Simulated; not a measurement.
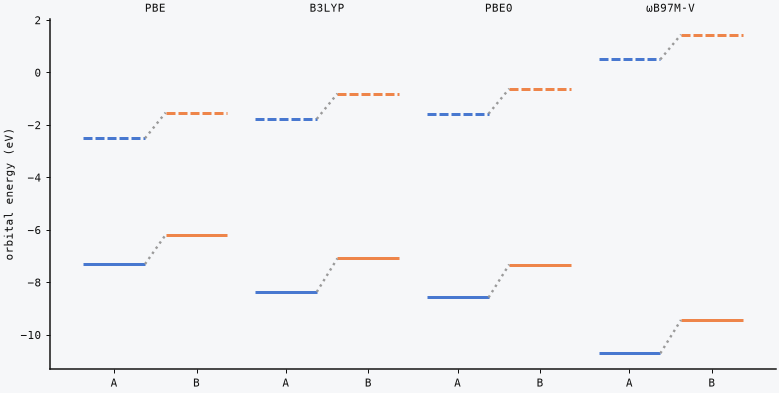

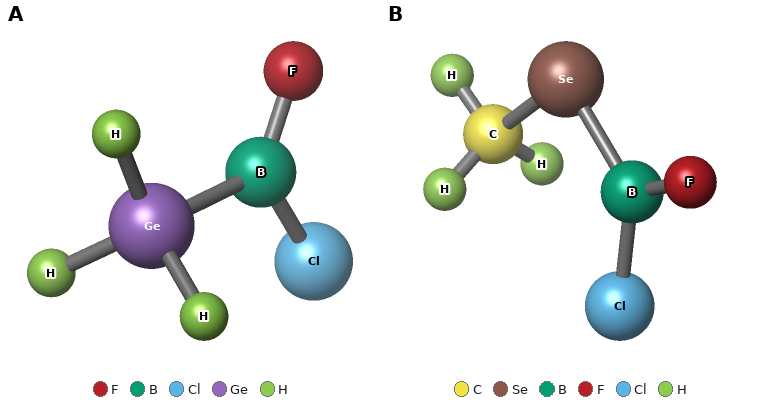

One change: A, BGeH₃ClF (SMILES F[B](Cl)[GeH3]), becomes B, CH₃BClFSe (SMILES C[Se]B(F)Cl). GeH₃ on B is replaced by CH₃Se (bound through Se). HOMO (solid) and LUMO (dashed) computed in def2-TZVPP at PBE0-D4/def2-TZVP geometries, both minima by their frequencies, gas phase. Empty levels above zero depend strongly on the basis.

> What does the change do to HOMO and LUMO?

PBE: the HOMO rises by 1.12 eV, the LUMO rises by 0.98 eV, and the separation goes from 4.80 to 4.66 eV. B3LYP: the HOMO rises by 1.28 eV, the LUMO rises by 0.96 eV, and the separation goes from 6.59 to 6.28 eV. PBE0: the HOMO rises by 1.26 eV, the LUMO rises by 0.95 eV, and the separation goes from 7.01 to 6.70 eV. ωB97M-V: the HOMO rises by 1.27 eV, the LUMO rises by 0.94 eV, and the separation goes from 11.21 to 10.88 eV.

> Do the functionals agree on the effect?

They agree on the direction for both levels; the HOMO shift lies between 1.12 and 1.28 eV and the LUMO shift between 0.94 and 0.98 eV, while the separations themselves differ by up to 6.4 eV between functionals.

Note: one conformer of each flexible molecule.
